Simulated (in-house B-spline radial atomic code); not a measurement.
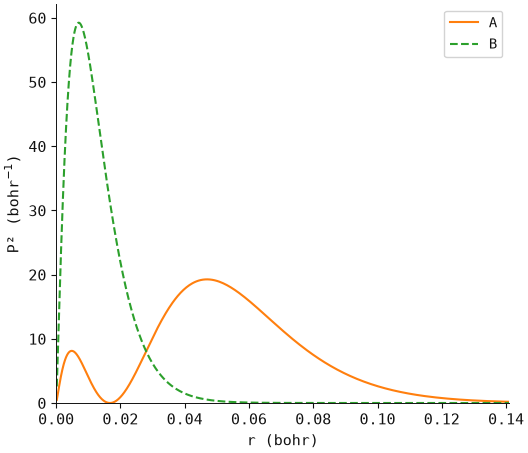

The U⁸⁸⁺ ion; electrons: [He] 2s2. Computed with an in-house B-spline radial code: scalar-relativistic (spin-free one-electron X2C) LC-wPBE, spin-polarised, spherical density, exact exchange averaged over the configuration, Fermi nucleus, basis-set limit. Radial functions and radii carry no picture-change correction.

The plot shows the radial probability densities P² of 2s and 1s.

**Which curve belongs to which orbital?**

A is 2s; B is 1s. 1s: outer maximum at 0.00704 bohr, ⟨r⟩ = 0.0127 bohr, 0 nodes, eigenvalue −127.9 keV; 2s: outer maximum at 0.0470 bohr, ⟨r⟩ = 0.0542 bohr, 1 node, eigenvalue −32.27 keV.

Timing: the run behind this needed 0.26 s of wall time on one thread (processor not recorded).
